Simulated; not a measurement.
# Ni/BN/Co, plane by plane

A film of BN between Ni and Co, with empty space beyond the electrodes. The picture shows the structure after relaxing the atoms with PBE.

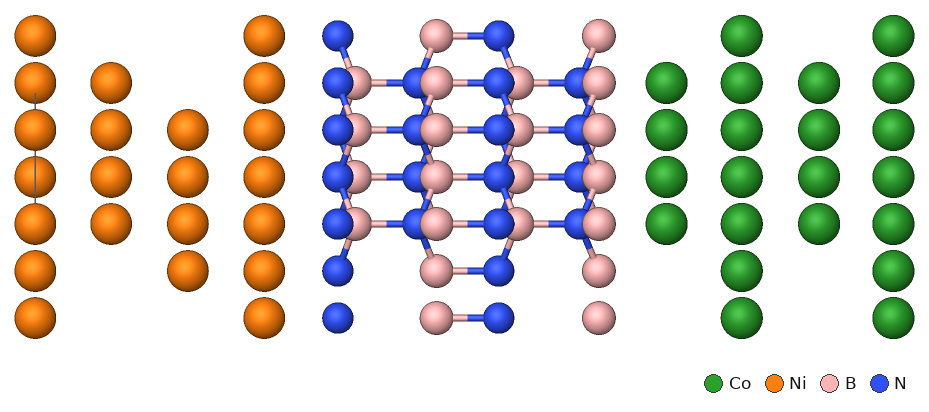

BN has the wurtzite structure here. Left to right the picture shows four planes of Ni, eight planes that each hold B or N, and four planes of Co. From its first to its last plane the BN film measures 6.91 Å. Next to it the electrodes' nearest planes stand 1.95 Å away on the left and 1.79 Å on the right. To share one net in the plane, the materials are stretched (+) or compressed (−) along the interface: BN by −2.8 %.

| plane | atoms | distance to the next (Å) |
| --- | --- | --- |
| 1 | 1 Ni | 2.01 |
| 2 | 1 Ni | 2.03 |
| 3 | 1 Ni | 2.02 |
| 4 | 1 Ni | 1.95 |
| 5 | 1 N | 0.46 |
| 6 | 1 B | 1.67 |
| 7 | 1 N | 0.49 |
| 8 | 1 B | 1.64 |
| 9 | 1 N | 0.49 |
| 10 | 1 B | 1.65 |
| 11 | 1 N | 0.51 |
| 12 | 1 B | 1.79 |
| 13 | 1 Co | 1.99 |
| 14 | 1 Co | 2.05 |
| 15 | 1 Co | 1.97 |
| 16 | 1 Co |  |

Measured cost: 3.8 min on 4 threads of Arm Neoverse V1, shared host (relaxation of atoms, PBE, spin-polarised, CoNiBN, 16 atoms, k-mesh 12×12×1, cutoff 420 eV).
